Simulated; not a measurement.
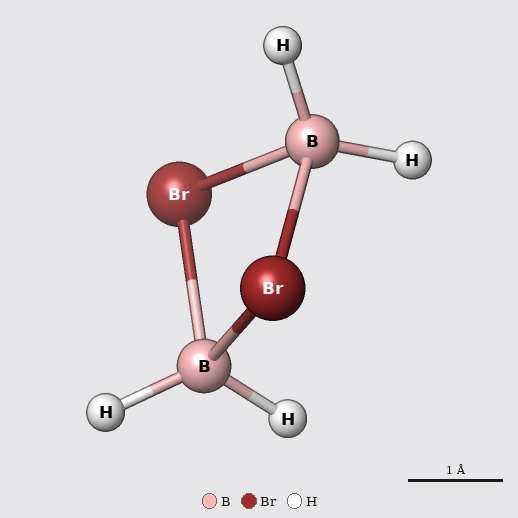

The picture shows the input geometry.

Input:

```yaml
crystal:
  periodic: [false, false, false]
  atoms:
    - {symbol: B, position_ang: [-0.479038, 1.185615, -0.459050]}
    - {symbol: Br, position_ang: [-1.323000, -0.190896, 0.899228]}
    - {symbol: B, position_ang: [0.496362, -1.171933, 0.475484]}
    - {symbol: Br, position_ang: [0.823390, -0.202295, -1.369670]}
    - {symbol: H, position_ang: [-1.303949, 1.528693, -1.241238]}
    - {symbol: H, position_ang: [0.185852, 1.946251, 0.166036]}
    - {symbol: H, position_ang: [1.309419, -0.769289, 1.242420]}
    - {symbol: H, position_ang: [0.290964, -2.326145, 0.286790]}
basis:
  gaussian: {orbitals: def2-SVP}
hamiltonian: {xc: {name: BLYP}, dispersion: d3bj}
md: {timestep: 1 fs, n_steps: 20, ensemble: nvt_langevin, temperature: 1500, initial_velocities: maxwell_boltzmann, friction: 0.01, seed: 955}
```

Command:

```sh
dft run in.yaml --threads 4 --pin off --events-out ev --progress --plain --max-ram 10444MiB
```

What the program printed (its end):

```
mean field -141492.61588892 eV, -5199.7577267781 hartree, gradient 2.1e-5 eV, S^2 0.000000; 1 other end points of the search recorded, 0 dependent functions left out
the calculation of the forces begins
reference -141492.61622447 eV, -5199.7577391094 hartree; 42, 42 occupied and 70, 70 virtual orbitals, 1230 factors
md step    20: t =    20.00 fs  T =  1119.6 K  F+E_penalty+E_count = -141493.10806131 eV  E_kin = 1.157715 eV  (29 SCF iters, 5 dispersion substeps)
Total energy: -141493.10839686 eV, -5199.7758261112 hartree
Atom 0 at    -0.332327     1.359460    -0.479285 Å, force    -2.909014    -0.407937    -1.138133 eV/Å
Atom 1 at    -1.301780    -0.165972     1.013089 Å, force     0.301950     0.643885    -0.196728 eV/Å
Atom 2 at     0.389429    -1.275618     0.435296 Å, force     0.335574    -0.957962     0.927089 eV/Å
Atom 3 at     0.755018    -0.261843    -1.447215 Å, force    -0.025172     0.701639     0.481223 eV/Å
Atom 4 at    -1.406647     1.766785    -1.116821 Å, force     1.671008    -0.881397     0.513939 eV/Å
Atom 5 at     0.226980     2.207374     0.098060 Å, force     1.044770     0.165330     0.586977 eV/Å
Atom 6 at     1.285956    -1.177321     1.319214 Å, force    -0.548985     0.328151    -1.048727 eV/Å
Atom 7 at     0.027681    -2.416821     0.171297 Å, force     0.129869     0.408292    -0.125642 eV/Å
Dipole moment:     0.030063     0.061220    -0.136703 e Å
```

Self-consistency was reached.

Run time: the run behind this (8 atoms in its input) took 26 s of wall time on 4 threads of Arm Neoverse V1. The host was shared, so the time is rough. The program was a development build.
